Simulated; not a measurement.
# Sc3SbP2: from a guess to a relaxed structure, part 2 of 4

Aim: relax a trial structure of Sc3SbP2 and see where it ends.

DFT PBE, scalar-relativistic, plane waves, PAW.

### 3 Coarse relaxation

input.yaml: that of step 2 with these lines changed.

```diff
@@ -25 +25,6 @@
   eigenvalues: true
+relax:
+  adjacent_minimum: "off"
+  f_tol: 0.04
+  max_steps: 70
+  cell: { stress_tol: 0.4 }
```

Launch:

```
$ dft run input.yaml --threads 1 --pin off --max-ram 2560MiB --backend cpu --events-out ev --progress --plain --runs-dir out
```

The log of the run:

```text
Warning: RAYON_NUM_THREADS=1 ignored (pool sized by the plan → 1); use --threads N
Engine: dft, x86_64-unknown-linux-gnu
Pseudopotentials: kind: paw
Pseudopotential: Sc, paw, valence charge 11, recommended cutoff 420 eV (normal), Sc.paw
Pseudopotential: Sb, paw, valence charge 15, recommended cutoff 420 eV (normal), Sb.paw
Pseudopotential: P, paw, valence charge 5, recommended cutoff 420 eV (normal), P.paw
Functional definition: PBE
  parameter kappa = 0.804
  parameter beta = 0.06672455060314922
  exchange = pbe_x(kappa = kappa, mu = beta*pi^2/3)
  correlation = pbe_c(beta = beta)
Crystal: 6 atoms, lattice volume = 139.308 Å³
Basis set: ecut = 420 eV, 2749 PW (Γ), exchange–correlation on 90×90×54 points (8 copies of the dense FFT grid, shifted against one another)
Bands: 35, of which v1, the nominal top of the filled ones, is band 29 counted from 1 (28 counted from 0)
Symmetry: 24 space group operations
Space group: P6/mmm (ITA 191), of the structure as read, at distance tolerance 5.2e-5 Å
k-points: 9 of 36
Non-local potential: Sc, projectors of the file, l = 0: 3, l = 1: 2, l = 2: 3, l = 3: 1
Non-local potential: Sb, projectors of the file, l = 0: 2, l = 1: 2, l = 2: 2, l = 3: 2
Non-local potential: P, projectors of the file, l = 0: 2, l = 1: 2, l = 2: 2
PAW form: soft (Blöchl's): semilocal exchange-correlation on the pseudo side does not see the compensation charge
PAW one-centre angular grid: Sc, 590 points (default); XC on 64 Gauss nodes
PAW one-centre angular grid: Sb, 590 points (default); XC on 64 Gauss nodes
PAW one-centre angular grid: P, 110 points (default); XC on 64 Gauss nodes
Initial density: superposition of atomic densities (neutral atoms: chi_scale 0, normalization atom), corrected by the library's trained network
Initial wavefunctions: pseudopotential atomic-orbital guess
Functional: x = pbe(κ = 0.804, μ = 0.2195149727645171), c = pbe(β = 0.06672455060314922)
SCF iter   1: F=—  HF=-14385.174263 eV  |F-HF|=—  |Δ(HF+E_count)|=         —  Δρ=1.41e-2  dr2=9.06e-1  ethr=1.77e-3  ⟨swp⟩=7.3  Hψ=1488  notcnv=0
preconditioner: auto → Kerker (q_TF=auto, 2.358 Å⁻¹)  [metal: Δε(μ)=0.039 eV  Ē_g=5.642 eV  σ=0.100 eV  W_gap=0.22  n_scr=32 (ndim 8)  ℏωp=15.4 eV  f_vac=0.004  D(μ)=3.32/eV (n_scr^D=26)]
SCF iter   2: F=—  HF=-14385.063198 eV  |F-HF|=—  |Δ(HF+E_count)|=   1.11e-1  Δρ=7.14e-3  dr2=2.29e-1  ethr=1.56e-3  ⟨swp⟩=1.9  Hψ=416  notcnv=0  defer=7
SCF iter   3: F=—  HF=-14385.023318 eV  |F-HF|=—  |Δ(HF+E_count)|=   3.99e-2  Δρ=2.50e-3  dr2=2.75e-2  ethr=3.95e-4  ⟨swp⟩=2.4  Hψ=436  notcnv=0  defer=9
SCF iter   4: F=—  HF=-14385.019168 eV  |F-HF|=—  |Δ(HF+E_count)|=   4.15e-3  Δρ=1.02e-3  dr2=4.54e-3  ethr=4.73e-5  ⟨swp⟩=2.0  Hψ=459  notcnv=0  defer=9
SCF iter   5: F=—  HF=-14385.018823 eV  |F-HF|=—  |Δ(HF+E_count)|=   3.45e-4  Δρ=4.85e-4  dr2=5.57e-4  ethr=7.83e-6  ⟨swp⟩=2.0  Hψ=412  notcnv=0  defer=9
SCF iter   6: F=—  HF=-14385.018785 eV  |F-HF|=—  |Δ(HF+E_count)|=   3.76e-5  Δρ=1.33e-4  dr2=4.18e-5  ethr=9.60e-7  ⟨swp⟩=3.1  Hψ=647  notcnv=0  defer=9
SCF iter   7: F=—  HF=-14385.018756 eV  |F-HF|=—  |Δ(HF+E_count)|=   2.91e-5  Δρ=4.73e-5  dr2=5.46e-6  ethr=7.20e-8  ⟨swp⟩=2.1  Hψ=430  notcnv=0  defer=9
SCF iter   8: F=—  HF=-14385.018759 eV  |F-HF|=—  |Δ(HF+E_count)|=   2.58e-6  Δρ=1.77e-5  dr2=9.84e-7  ethr=9.41e-9  ⟨swp⟩=2.2  Hψ=532  notcnv=0  defer=9
SCF iter   9: F=—  HF=-14385.018759 eV  |F-HF|=—  |Δ(HF+E_count)|=   3.87e-7  Δρ=5.01e-6  dr2=1.15e-7  ethr=1.70e-9  ⟨swp⟩=2.1  Hψ=537  notcnv=0  defer=9
SCF iter  10: F=-14385.018759 eV  HF=-14385.018759 eV  |F-HF|=4.06e-10  |Δ(HF+E_count)|=   1.07e-9  Δρ=1.50e-6  dr2=3.28e-9  ethr=1.72e-10  ⟨swp⟩=11.1  Hψ=1300  notcnv=0
SCF 1 converged in 10 iterations: F = -14385.018759 eV  dr2 = 3.28e-9
relax step   1: F+E_penalty+E_count = -14385.01875908 eV  Δ(F+E_penalty+E_count) = +0.000e0 eV  max|allowed force component| = 1.465e-16 eV/Å  Δτ_max = 0.0000 Å  P = +56.841 GPa  Ω = 139.308 Å³  (10 SCF iters, dr2 threshold 1.00e-7 eV, accepted)
Crystal: 6 atoms, lattice volume = 153.031 Å³
Basis set: ecut = 420 eV, 3025 PW (Γ), exchange–correlation on 90×90×54 points (8 copies of the dense FFT grid, shifted against one another)
Initial density: handed on by an earlier stage of this run
Initial wavefunctions: those handed on with the density
iter 1 solved again at ethr=2.89e-3 eV; its pass at ethr=3.10e-3 eV (dr2=1.68e0 eV) is discarded
SCF iter   1: F=—  HF=-14391.623234 eV  |F-HF|=—  |Δ(HF+E_count)|=         —  Δρ=1.96e-2  dr2=1.68e0  ethr=2.89e-3  ⟨swp⟩=1.0  Hψ=1799  notcnv=0
preconditioner: auto → Kerker (q_TF=auto, 2.321 Å⁻¹)  [metal: Δε(μ)=0.022 eV  Ē_g=5.474 eV  σ=0.100 eV  W_gap=0.12  n_scr=32 (ndim 8)  ℏωp=14.7 eV  f_vac=0.000  D(μ)=4.88/eV (n_scr^D=32)]
SCF iter   2: F=—  HF=-14391.327195 eV  |F-HF|=—  |Δ(HF+E_count)|=   2.96e-1  Δρ=8.93e-3  dr2=4.56e-1  ethr=2.89e-3  ⟨swp⟩=2.8  Hψ=429  notcnv=0
preconditioner: auto → Resta (q_TF=auto, 2.321 Å⁻¹)  ε∞=8.2  [insulator: Δε(μ)=0.209 eV  Ē_g=5.471 eV  σ=0.100 eV  W_gap=0.56  n_scr=32 (ndim 8)  ℏωp=14.7 eV  f_vac=0.000  D(μ)=5.13/eV (n_scr^D=44)  ε∞_Penn≈8.2]
SCF iter   3: F=—  HF=-14391.216338 eV  |F-HF|=—  |Δ(HF+E_count)|=   1.11e-1  Δρ=2.18e-3  dr2=1.53e-2  ethr=7.87e-4  ⟨swp⟩=2.9  Hψ=509  notcnv=0  defer=6
SCF iter   4: F=—  HF=-14391.213895 eV  |F-HF|=—  |Δ(HF+E_count)|=   2.44e-3  Δρ=9.42e-4  dr2=3.38e-3  ethr=2.64e-5  ⟨swp⟩=1.9  Hψ=402  notcnv=0  defer=7
SCF iter   5: F=—  HF=-14391.213773 eV  |F-HF|=—  |Δ(HF+E_count)|=   1.22e-4  Δρ=3.14e-4  dr2=2.14e-4  ethr=5.83e-6  ⟨swp⟩=2.0  Hψ=410  notcnv=0  defer=7
SCF iter   6: F=—  HF=-14391.213784 eV  |F-HF|=—  |Δ(HF+E_count)|=   1.12e-5  Δρ=7.65e-5  dr2=9.21e-6  ethr=3.68e-7  ⟨swp⟩=3.0  Hψ=603  notcnv=0  defer=7
SCF iter   7: F=—  HF=-14391.213793 eV  |F-HF|=—  |Δ(HF+E_count)|=   8.61e-6  Δρ=2.47e-5  dr2=9.41e-7  ethr=1.59e-8  ⟨swp⟩=2.1  Hψ=541  notcnv=0  defer=7
SCF iter   8: F=-14391.213794 eV  HF=-14391.213794 eV  |F-HF|=9.45e-9  |Δ(HF+E_count)|=   1.12e-6  Δρ=6.73e-6  dr2=8.82e-8  ethr=1.03e-9  ⟨swp⟩=12.6  Hψ=1549  notcnv=0
SCF 2 converged in 8 iterations: F = -14391.213794 eV  dr2 = 8.82e-8
relax step   2: F+E_penalty+E_count = -14391.21379391 eV  Δ(F+E_penalty+E_count) = -6.195e0 eV  max|allowed force component| = 2.467e-17 eV/Å  Δτ_max = 0.0000 Å  P = +38.619 GPa  Ω = 153.031 Å³  energy of the carried Pulay correction = -2.820e-3 eV  (8 SCF iters, dr2 threshold 6.00e-7 eV, accepted)
Crystal: 6 atoms, lattice volume = 167.457 Å³
Basis set: ecut = 420 eV, 3295 PW (Γ), exchange–correlation on 90×90×54 points (8 copies of the dense FFT grid, shifted against one another)
iter 1 solved again at ethr=2.43e-3 eV; its pass at ethr=3.10e-3 eV (dr2=1.41e0 eV) is discarded
SCF iter   1: F=—  HF=-14395.884670 eV  |F-HF|=—  |Δ(HF+E_count)|=         —  Δρ=1.63e-2  dr2=1.41e0  ethr=2.43e-3  ⟨swp⟩=1.0  Hψ=1952  notcnv=0
preconditioner: auto → Resta (q_TF=auto, 2.286 Å⁻¹)  ε∞=8.2  [insulator: Δε(μ)=0.159 eV  Ē_g=5.248 eV  σ=0.100 eV  W_gap=0.59  n_scr=32 (ndim 8)  ℏωp=14.1 eV  f_vac=0.000  D(μ)=3.83/eV (n_scr^D=26)  ε∞_Penn≈8.2]
SCF iter   2: F=—  HF=-14395.631034 eV  |F-HF|=—  |Δ(HF+E_count)|=   2.54e-1  Δρ=7.57e-3  dr2=3.48e-1  ethr=2.43e-3  ⟨swp⟩=2.8  Hψ=415  notcnv=0
preconditioner: auto → Kerker (q_TF=auto, 2.286 Å⁻¹)  [metal: Δε(μ)=0.128 eV  Ē_g=5.232 eV  σ=0.100 eV  W_gap=0.50  n_scr=32 (ndim 8)  ℏωp=14.1 eV  f_vac=0.000  D(μ)=3.99/eV (n_scr^D=26)]
SCF iter   3: F=—  HF=-14395.549579 eV  |F-HF|=—  |Δ(HF+E_count)|=   8.15e-2  Δρ=1.82e-3  dr2=1.12e-2  ethr=6.00e-4  ⟨swp⟩=2.9  Hψ=501  notcnv=0  defer=6
SCF iter   4: F=—  HF=-14395.548806 eV  |F-HF|=—  |Δ(HF+E_count)|=   7.73e-4  Δρ=7.54e-4  dr2=3.00e-3  ethr=1.93e-5  ⟨swp⟩=2.0  Hψ=394  notcnv=0  defer=6
SCF iter   5: F=—  HF=-14395.548697 eV  |F-HF|=—  |Δ(HF+E_count)|=   1.10e-4  Δρ=2.09e-4  dr2=1.17e-4  ethr=5.17e-6  ⟨swp⟩=2.0  Hψ=418  notcnv=0  defer=6
SCF iter   6: F=—  HF=-14395.548691 eV  |F-HF|=—  |Δ(HF+E_count)|=   5.55e-6  Δρ=6.66e-5  dr2=9.38e-6  ethr=2.02e-7  ⟨swp⟩=2.2  Hψ=459  notcnv=0  defer=6
SCF iter   7: F=—  HF=-14395.548703 eV  |F-HF|=—  |Δ(HF+E_count)|=   1.19e-5  Δρ=1.70e-5  dr2=7.05e-7  ethr=1.62e-8  ⟨swp⟩=3.0  Hψ=553  notcnv=0  defer=6
SCF iter   8: F=-14395.548704 eV  HF=-14395.548704 eV  |F-HF|=1.85e-8  |Δ(HF+E_count)|=   4.06e-7  Δρ=4.82e-6  dr2=3.56e-8  ethr=1.03e-9  ⟨swp⟩=10.6  Hψ=1414  notcnv=0
SCF 3 converged in 8 iterations: F = -14395.548704 eV  dr2 = 3.56e-8
relax step   3: F+E_penalty+E_count = -14395.54870354 eV  Δ(F+E_penalty+E_count) = -4.335e0 eV  max|allowed force component| = 1.943e-16 eV/Å  Δτ_max = 0.0000 Å  P = +25.196 GPa  Ω = 167.457 Å³  energy of the carried Pulay correction = -5.499e-3 eV  (8 SCF iters, dr2 threshold 6.00e-7 eV, accepted)
[... from here on, the SCF cycles and remarks between the steps are left out ...]
relax step   4: F+E_penalty+E_count = -14398.40795787 eV  Δ(F+E_penalty+E_count) = -2.859e0 eV  max|allowed force component| = 1.758e-16 eV/Å  Δτ_max = 0.0000 Å  P = +15.058 GPa  Ω = 182.342 Å³  energy of the carried Pulay correction = -7.992e-3 eV  (8 SCF iters, dr2 threshold 6.00e-7 eV, accepted)
relax step   5: F+E_penalty+E_count = -14400.06465173 eV  Δ(F+E_penalty+E_count) = -1.657e0 eV  max|allowed force component| = 2.220e-16 eV/Å  Δτ_max = 0.0000 Å  P = +7.244 GPa  Ω = 197.445 Å³  energy of the carried Pulay correction = -1.027e-2 eV  (8 SCF iters, dr2 threshold 6.00e-7 eV, accepted)
relax step   6: F+E_penalty+E_count = -14400.71932589 eV  Δ(F+E_penalty+E_count) = -6.547e-1 eV  max|allowed force component| = 1.010e-16 eV/Å  Δτ_max = 0.0000 Å  P = +0.932 GPa  Ω = 209.204 Å³  energy of the carried Pulay correction = -1.178e-2 eV  (8 SCF iters, dr2 threshold 6.00e-7 eV, accepted)
relax step   7: F+E_penalty+E_count = -14400.75002500 eV  Δ(F+E_penalty+E_count) = -3.070e-2 eV  max|allowed force component| = 7.787e-17 eV/Å  Δτ_max = 0.0000 Å  P = +0.102 GPa  Ω = 206.192 Å³  energy of the carried Pulay correction = -1.119e-2 eV  (7 SCF iters, dr2 threshold 6.00e-7 eV, accepted)
relax step   8: F+E_penalty+E_count = -14401.18409370 eV  Δ(F+E_penalty+E_count) = -4.341e-1 eV  max|allowed force component| = 9.560e-17 eV/Å  Δτ_max = 0.0000 Å  P = +2.809 GPa  Ω = 206.192 Å³  stress off target by 4.02e0 GPa  SCF on the basis re-selected at this cell (its energy is not comparable with the rows above)  (8 SCF iters)
relax step   9: F+E_penalty+E_count = -14401.32127639 eV  Δ(F+E_penalty+E_count) = -1.372e-1 eV  max|allowed force component| = 2.698e-17 eV/Å  Δτ_max = 0.0000 Å  P = +0.339 GPa  Ω = 217.939 Å³  energy of the carried Pulay correction = -1.703e-3 eV  (9 SCF iters, dr2 threshold 6.00e-7 eV, accepted)
relax step  10: F+E_penalty+E_count = -14401.35460780 eV  Δ(F+E_penalty+E_count) = -3.333e-2 eV  max|allowed force component| = 6.476e-17 eV/Å  Δτ_max = 0.0000 Å  P = -0.426 GPa  Ω = 219.586 Å³  energy of the carried Pulay correction = -1.999e-3 eV  (7 SCF iters, dr2 threshold 6.00e-7 eV, accepted)
relax step  11: F+E_penalty+E_count = -14401.47107989 eV  Δ(F+E_penalty+E_count) = -1.165e-1 eV  max|allowed force component| = 4.472e-17 eV/Å  Δτ_max = 0.0000 Å  P = -0.405 GPa  Ω = 211.191 Å³  energy of the carried Pulay correction = -7.241e-4 eV  (8 SCF iters, dr2 threshold 6.00e-7 eV, accepted)
relax step  12: F+E_penalty+E_count = -14401.54203984 eV  Δ(F+E_penalty+E_count) = -7.096e-2 eV  max|allowed force component| = 2.159e-17 eV/Å  Δτ_max = 0.0000 Å  P = -0.138 GPa  Ω = 201.136 Å³  energy of the carried Pulay correction = +4.828e-4 eV  (8 SCF iters, dr2 threshold 6.00e-7 eV, accepted)
relax step  13: F+E_penalty+E_count = -14401.70995269 eV  Δ(F+E_penalty+E_count) = -1.679e-1 eV  max|allowed force component| = 4.626e-18 eV/Å  Δτ_max = 0.0000 Å  P = +0.092 GPa  Ω = 191.368 Å³  energy of the carried Pulay correction = +1.363e-3 eV  (8 SCF iters, dr2 threshold 6.00e-7 eV, accepted)
relax step  14: F+E_penalty+E_count = -14401.75526063 eV  Δ(F+E_penalty+E_count) = -4.531e-2 eV  max|allowed force component| = 1.349e-17 eV/Å  Δτ_max = 0.0000 Å  P = +0.577 GPa  Ω = 182.419 Å³  energy of the carried Pulay correction = +1.956e-3 eV  (10 SCF iters, dr2 threshold 6.00e-7 eV, accepted)
relax step  15: F+E_penalty+E_count = -14401.76634988 eV  Δ(F+E_penalty+E_count) = -1.109e-2 eV  max|allowed force component| = 3.855e-17 eV/Å  Δτ_max = 0.0000 Å  P = -0.024 GPa  Ω = 187.043 Å³  energy of the carried Pulay correction = +1.664e-3 eV  (7 SCF iters, dr2 threshold 6.00e-7 eV, accepted)
Basis set: ecut = 420 eV, 3605 PW (Γ), exchange–correlation on 120×120×48 points (8 copies of the dense FFT grid, shifted against one another)
iter 1 solved again at ethr=3.36e-7 eV; its pass at ethr=3.10e-3 eV (dr2=1.95e-4 eV) is discarded
SCF iter   1: F=—  HF=-14401.767007 eV  |F-HF|=—  |Δ(HF+E_count)|=         —  Δρ=1.19e-4  dr2=3.18e-6  ethr=3.36e-7  ⟨swp⟩=5.6  Hψ=2283  notcnv=0
preconditioner: auto → Kerker (q_TF=auto, 2.245 Å⁻¹)  [metal: Δε(μ)=0.094 eV  Ē_g=4.703 eV  σ=0.100 eV  W_gap=0.49  n_scr=32 (ndim 8)  ℏωp=13.3 eV  f_vac=0.000  D(μ)=8.07/eV (n_scr^D=74)]
SCF iter   2: F=—  HF=-14401.766904 eV  |F-HF|=—  |Δ(HF+E_count)|=   1.03e-4  Δρ=6.22e-5  dr2=8.86e-7  ethr=5.48e-9  ⟨swp⟩=2.7  Hψ=506  notcnv=0
SCF iter   3: F=—  HF=-14401.766909 eV  |F-HF|=—  |Δ(HF+E_count)|=   5.04e-6  Δρ=4.77e-6  dr2=2.82e-8  ethr=1.53e-9  ⟨swp⟩=3.0  Hψ=665  notcnv=0
SCF iter   4: F=—  HF=-14401.766909 eV  |F-HF|=—  |Δ(HF+E_count)|=   3.24e-8  Δρ=1.28e-6  dr2=6.03e-9  ethr=4.87e-11  ⟨swp⟩=2.0  Hψ=415  notcnv=0
iter 5 did not close the SCF: its close was put off for the readings that it lacked (scf_convergence_deferred on its scf_iter line)
SCF iter   5: F=-14401.766909 eV  HF=-14401.766909 eV  |F-HF|=6.11e-10  |Δ(HF+E_count)|=   3.52e-9  Δρ=5.39e-7  dr2=7.79e-10  ethr=1.04e-11  ⟨swp⟩=2.0  Hψ=394  notcnv=0
SCF iter   6: F=-14401.766909 eV  HF=-14401.766909 eV  |F-HF|=3.09e-11  |Δ(HF+E_count)|=  7.20e-10  Δρ=1.49e-7  dr2=7.18e-11  ethr=1.34e-12  ⟨swp⟩=4.4  Hψ=1183  notcnv=0
SCF 16 converged in 6 iterations: F = -14401.766909 eV  dr2 = 7.18e-11
relax step  16: F+E_penalty+E_count = -14401.76690929 eV  Δ(F+E_penalty+E_count) = -5.594e-4 eV  max|allowed force component| = 3.508e-17 eV/Å  Δτ_max = 0.0000 Å  P = -0.012 GPa  Ω = 187.043 Å³  stress off target by 1.73e-1 GPa  SCF on the basis re-selected at this cell (its energy is not comparable with the rows above)  (6 SCF iters)
basis re-selected at this cell: Δ(F+E_penalty+E_count) = -5.594e-4 eV, ΔP = +0.012 GPa vs the last step (what re-selecting the basis moved, of the pressure what is left beyond the Pulay correction that the steps carried, after the strain that the cell walked since its last selection, with what the two solves' SCF thresholds leave and, on support functions, any second-order correction that the steps lacked; it is no measure of the basis error at this ecutwfc). The dense FFT grid was sized anew with the basis: this SCF ran on 60×60×24 points, the steps before it on 54×54×27, so part of this shift can come from that change (see relax.cell in the input reference). This SCF's stress stands 1.73e-1 GPa from its target on what of the cell is left free (relax.cell.stress_tol is 4.00e-1 GPa) and its largest allowed force component is 3.51e-17 eV/Å (relax.f_tol is 4.00e-2 eV/Å): within both
SCF converged after 6 iterations
Free energy (F): -14401.766909 eV
Harris-Foulkes:  -14401.766909 eV  (|F-HF|=3.09e-11)
Internal energy: -14401.726564 eV  (E = F + TS)
E sigma→0 (E₀):  -14401.746737 eV
Entropy (-TS):   -0.040345 eV (-6.724 meV/atom)
Fermi energy:    6.130652 eV
--- Per-component energies (eV) ---
  E_band       = -852.610698
  E_kinetic    = 1127.885986
  E_local      = -5345.102640  (includes V_loc(G=0)·N_el)
  E_nonlocal   = 683.624471
  E_hartree    = 2070.644890
  E_xc         = -570.760103
  E_vxc        = -600.206279  (∫ρ·V_xc dr)
  E_paw        = -8582.148568  (= ΣΔE_a)
  E_vpaw       = -860.102203  (= ΣTr[D̂ρ^β])
  E_aug_tail   = 0.000035  (compensation charges beyond the density's cutoff)
  E_ewald      = -3785.870635
  E_smearing   = -0.040345  (= −TS)
  E_closure    = -0.000000  (closes the sum)
  Σ components = -14401.766909   (vs F -14401.766909, Δ=0.00e0)
--- Forces (eV/Å), atoms counted from 1 ---
  atom   1  Sc     0.00000000     0.00000000     0.00000000
  atom   2  Sc     0.00000000     0.00000000     0.00000000
  atom   3  Sc     0.00000000     0.00000000     0.00000000
  atom   4  Sb    -0.00000000     0.00000000     0.00000000
  atom   5  P     -0.00000000     0.00000000     0.00000000
  atom   6  P      0.00000000    -0.00000000    -0.00000000
  max |Σ_I F_I| component: 1.16e-17 eV/Å
--- Stress (GPa, compression-positive) ---
        0.068489      -0.000000       0.000000
       -0.000000       0.068489       0.000000
        0.000000       0.000000      -0.172821
  P = ⅓ Tr σ = -0.0119 GPa (-0.119 kbar)
--- Band table (eV; the first three rows and the last of 9) ---
  k-point 0: bands = ["-43.9759", "-43.9747", "-43.9747", "-23.3840", "-23.1771", "-23.1771", "-23.0491", "-23.0491", "-22.7910", "-22.7910", "-22.7836", "-22.5642", "-22.5238", "-22.5238", "-22.3893", "-22.3879", "-22.3879", "-4.9097", "-4.1210", "-4.0634", "1.8284", "1.8284", "3.0511", "3.0511", "4.4823", "4.4823", "4.5259", "5.1029", "5.1029", "6.2686", "6.3421", "6.3421", "7.0363", "7.5254", "7.5254"]
  k-point 1: bands = ["-43.9526", "-43.9514", "-43.9514", "-23.2819", "-23.2079", "-23.2079", "-23.0462", "-23.0462", "-22.7692", "-22.7692", "-22.7623", "-22.5946", "-22.5923", "-22.5923", "-22.5383", "-22.5005", "-22.5005", "-4.2087", "-3.4322", "-3.0898", "2.4950", "2.4950", "3.7621", "3.7621", "4.1547", "4.2575", "5.1972", "5.1972", "6.2599", "6.2616", "6.2616", "6.5644", "6.7916", "6.7916", "7.2035"]
  k-point 2: bands = ["-43.9291", "-43.9279", "-43.9279", "-23.2384", "-23.2384", "-23.1788", "-23.0432", "-23.0432", "-22.7941", "-22.7909", "-22.7909", "-22.7472", "-22.7472", "-22.7408", "-22.5122", "-22.4772", "-22.4772", "-3.1843", "-2.3056", "-1.0997", "1.6352", "1.9490", "2.3001", "3.2872", "3.2872", "5.2431", "5.2431", "5.5717", "5.5717", "6.4065", "6.4065", "6.5620", "6.6447", "6.6447", "7.1068"]
  k-point 8: bands = ["-43.9285", "-43.9285", "-43.9279", "-23.2384", "-23.2384", "-23.1788", "-23.0432", "-23.0432", "-22.7925", "-22.7925", "-22.7909", "-22.7471", "-22.7440", "-22.7440", "-22.4948", "-22.4948", "-22.4773", "-2.7861", "-2.7861", "-1.1022", "1.8698", "1.8698", "2.0637", "3.4845", "4.2362", "4.2362", "4.7914", "5.9514", "5.9940", "6.0739", "6.0739", "6.0842", "6.0842", "6.9759", "6.9759"]
--- Relaxed structure (14 steps of the walk, 14 accepted, 2 SCFs on fresh bases) ---
  F+E_penalty+E_count = -14401.76690929 eV   max|allowed force component| = 3.508e-17 eV/Å   (the final SCF, on the basis selected at the relaxed cell)
  cell:  # Å, volume = 187.0428 Å³
    - [8.435787883374113, 7.874291878474569e-35, 0.0]
    - [-4.2178939416870564, 7.30560660793894, 0.0]
    - [0.0, 0.0, 3.0350029508067857]
  atoms:
    - { symbol: Sc, position: [0.5, -1.821620256826046e-37, 0.0] }
    - { symbol: Sc, position: [5.551115123125783e-17, 0.5000000000000001, 0.0] }
    - { symbol: Sc, position: [0.5, 0.5000000000000001, 0.0] }
    - { symbol: Sb, position: [-8.494532677217306e-36, -3.260700259718492e-35, 0.0] }
    - { symbol: P, position: [0.33333333333333337, 0.6666666666666667, 0.0] }
    - { symbol: P, position: [0.6666666666666667, 0.33333333333333337, 0.0] }
```

It took 76 s on 1 thread of Intel Xeon at 2.70GHz, shared host; peak memory 0.51 GiB.

Step by step:

```csv
step,E - E(step 1) (eV/cell),largest force component (eV/Å),pressure (GPa),volume (Å³)
1,0.0000,0.0000,56.84,139.31
2,-6.1950,0.0000,38.62,153.03
3,-10.5299,0.0000,25.20,167.46
4,-13.3892,0.0000,15.06,182.34
5,-15.0459,0.0000,7.24,197.45
6,-15.7006,0.0000,0.93,209.20
7,-15.7313,0.0000,0.10,206.19
8,-16.1653,0.0000,2.81,206.19
9,-16.3025,0.0000,0.34,217.94
10,-16.3358,0.0000,-0.43,219.59
11,-16.4523,0.0000,-0.41,211.19
12,-16.5233,0.0000,-0.14,201.14
13,-16.6912,0.0000,0.09,191.37
14,-16.7365,0.0000,0.58,182.42
15,-16.7476,0.0000,-0.02,187.04
16,-16.7481,0.0000,-0.01,187.04
```

Step 1 is the start. Steps 8, 16 each repeat the geometry before them on a plane-wave basis chosen anew, so the energy can jump there without any move.

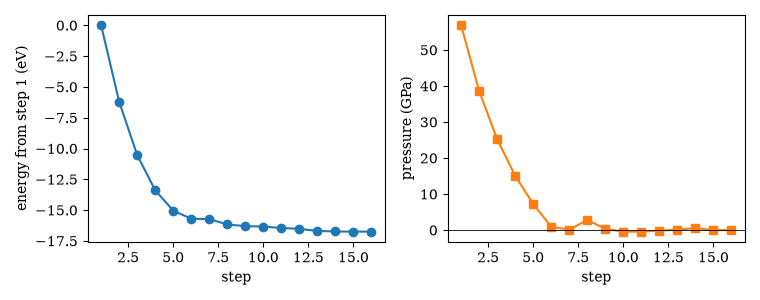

Energy and pressure along the relaxation.

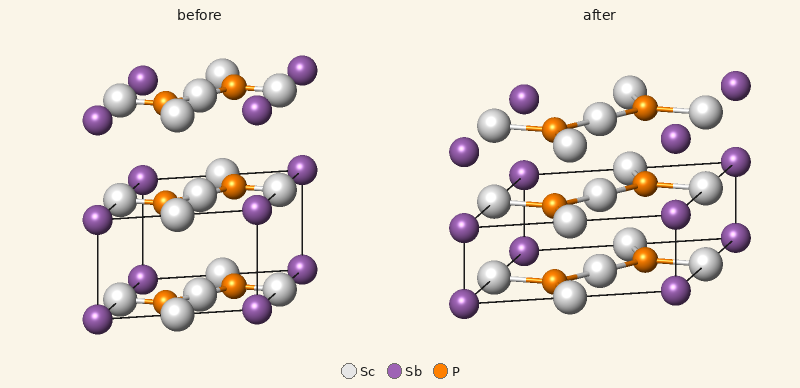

Before and after, at one scale.

|  | before | after | change |
| --- | --- | --- | --- |
| a (Å) | 6.358 | 8.436 | +32.7 % |
| b (Å) | 6.358 | 8.436 | +32.7 % |
| c (Å) | 3.979 | 3.035 | -23.7 % |
| volume (Å³/atom) | 23.22 | 31.17 | +34.3 % |
| shortest distance (Å) | 1.836 | 2.435 | +32.7 % |
| space group (0.01 Å) | P6/mmm | P6/mmm | same |

Forces and stress were held to the start's 24 operations: a distortion of lower symmetry was not tested.

(Continued in part 3 of 4.)
